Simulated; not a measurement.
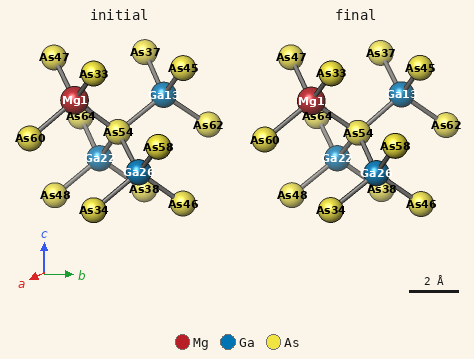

The structure of a defect cell of composition Mg₂Ga₃₀As₃₂ before (left) and after (right) a relaxation, at one scale.

Style: ball-and-stick. Shown: the atoms within 4.2 Å of the atom that moves most (axes of the cell of the calculation), slightly off an axis.

Theory: DFT, PBEsol, PAW, plane waves. Settings: plane-wave cutoff 420 eV; k-point mesh 1 × 1 × 1; mesh shifted by (0.25, 0.25, 0.25); collinear spin; atoms relaxed in a fixed cell; force threshold 0.03 eV/Å; at most 80 steps.

What changed between the two?

As54 moves most: 0.14 Å along [−2 2 −1]. Largest moves by element: As 0.14 Å, Ga 0.08 Å, Mg 0.04 Å. The cell stays as it was. Near-neighbour distances that change, for instance: Mg1–As54 2.422 → 2.544 Å, Mg1–As33 2.439 → 2.528 Å, Ga26–As58 2.369 → 2.450 Å, Mg1–As60 2.468 → 2.545 Å. Bond angles that change, for instance: Mg1–As54–Ga22 111.1° → 107.4°, Ga13–As54–Ga22 107.6° → 111.2°, As54–Ga13–As62 111.3° → 107.8°. The energy falls by 0.697 eV per cell of the calculation in 3 geometry steps. The largest force component goes from 1 to 0.014 eV/Å. The run took 13 s on 1 × NVIDIA H100 80GB HBM3 with 4 threads of AMD EPYC 7R13 Processor, peak memory 1.8 GiB.
